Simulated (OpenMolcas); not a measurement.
How basis sets differ on RbI (SMILES [Rb][I])

RbI: 2 atoms, total charge 0, spin state singlet. As SMILES, `[Rb][I]`. The bond length is the measured one.

| atom | x (Å) | y (Å) | z (Å) |
| --- | --- | --- | --- |
| Rb | 0.0000 | 0.0000 | 0.0000 |
| I | 0.0000 | 0.0000 | 3.1769 |

Each level gives the HOMO–LUMO gap (eV). The values are calculated.

```tsv
level	kind	program	value (eV)	CPU time
HCTH407/def2-SVP (core potential)	GGA	OpenMolcas	2.00	2.6 s
HCTH407/def2-SVPD (core potential)	GGA	OpenMolcas	2.14	3.2 s
HCTH407/def2-TZVP (core potential)	GGA	OpenMolcas	2.12	4 s
HCTH407/def2-TZVPD (core potential)	GGA	OpenMolcas	2.15	4.8 s
HCTH407/def2-TZVPPD (core potential)	GGA	OpenMolcas	2.15	5.2 s
HCTH407/def2-QZVPPD (RICD fitting, core potential)	GGA	OpenMolcas	2.24	14 s
```

The values span 2.00 to 2.24 eV. Orbital gaps aren't excitation energies. Times are those of the runs behind each value, whatever else they computed, on shared processors: orders of magnitude only.

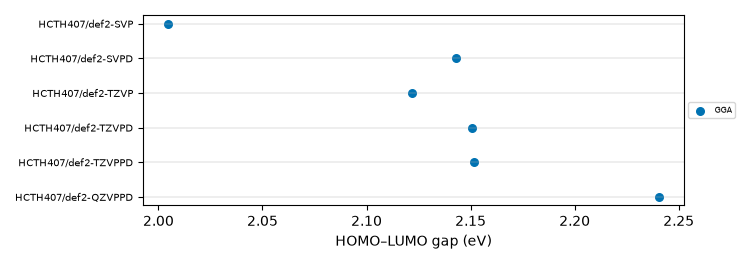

The values of the table, level by level.

Hardware used for the timed runs behind this: one thread of Arm Neoverse V1. The hosts were shared with other jobs.
